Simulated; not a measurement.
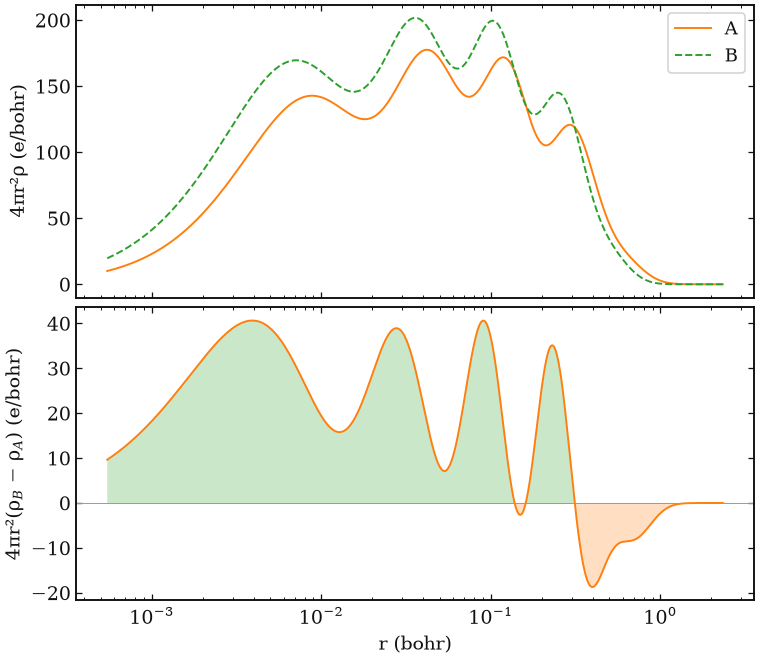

Two nuclei with the same 66 electrons, [Kr] 4d10 4f14 5s2 5p4 (5p1/2: 2, 5p3/2: 2), were computed: No³⁶⁺; U²⁶⁺. Level of theory: Dirac Kohn-Sham, PBE, spin-unpolarised, spherical densities, finite nucleus. Computed with the in-house radial solver.

The plot shows both radial densities and the radial density of run B less that of run A; on the logarithmic r axis, areas aren't charges.

Q: Assign A and B and describe the change of the density.

Answer: A is U²⁶⁺; B is No³⁶⁺. B holds 6.5 electrons more than A where the difference is positive (most at r = 0.0039 bohr) and 6.5 electrons fewer where it is negative (most at r = 0.40 bohr), with no net change. The larger nuclear charge draws every shell in.

Run times: two timed runs behind this took 0.16 s of wall time each, on one thread (processor not recorded).
